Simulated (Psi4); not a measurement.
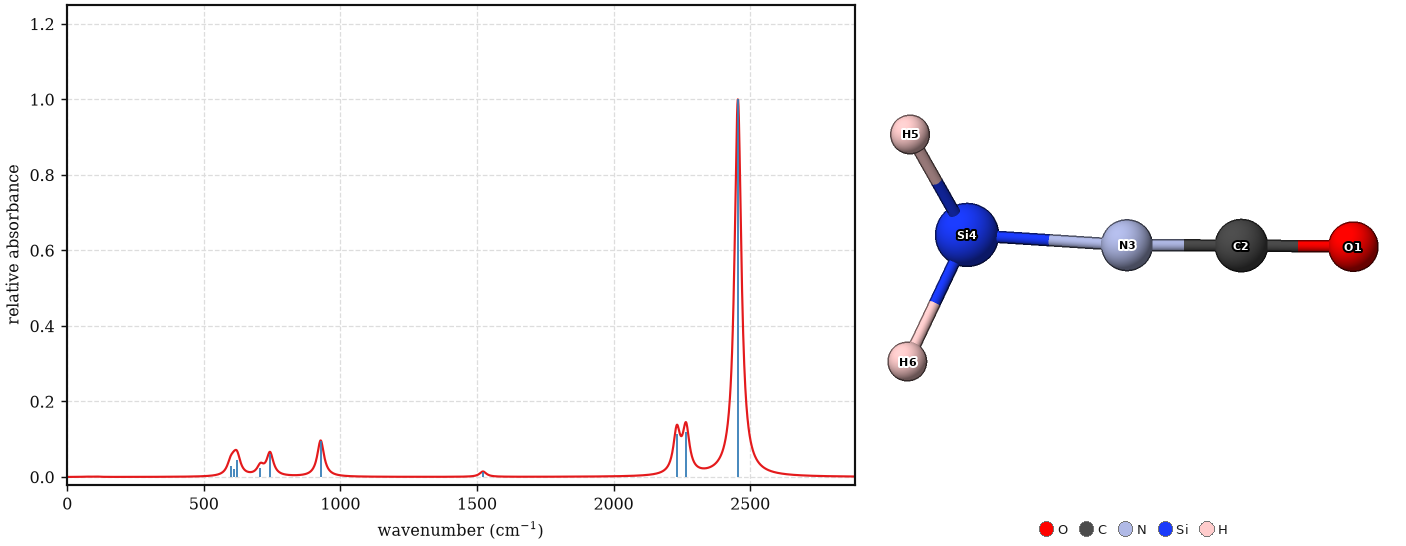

Infrared spectrum of CH₂NOSi, SMILES O=C=N[SiH2], doublet. Unscaled harmonic wavenumbers and double-harmonic intensities, PBE0/6-31G(d) in Psi4, at a geometry relaxed at this level, isolated molecule. Lorentzian lines of 30 cm⁻¹ full width. Close modes add up in the curve.

### Which lines are the most intense?

2455.3 cm⁻¹ (1405.5 km/mol), 2265.4 cm⁻¹ (169.0 km/mol) and 2231.5 cm⁻¹ (159.9 km/mol).

### List the modes.

| cm⁻¹ | km/mol |
| --- | --- |
| 68.9 | 1.1 |
| 106.4 | 1.3 |
| 598.0 | 39.8 |
| 610.5 | 31.2 |
| 622.2 | 63.6 |
| 707.5 | 35.4 |
| 742.4 | 85.5 |
| 927.8 | 135.0 |
| 1522.0 | 20.0 |
| 2231.5 | 159.9 |
| 2265.4 | 169.0 |
| 2455.3 | 1405.5 |

Caveats: double-zeta basis.

Timing: the Psi4 run behind this (6 atoms in its input) needed 5.8 min (wall time) on one thread of AMD EPYC 7R43 (Zen 3). Command: `psi4 -i ch2nosi.inp -o ch2nosi.out -n 1`. The host was shared with other jobs.
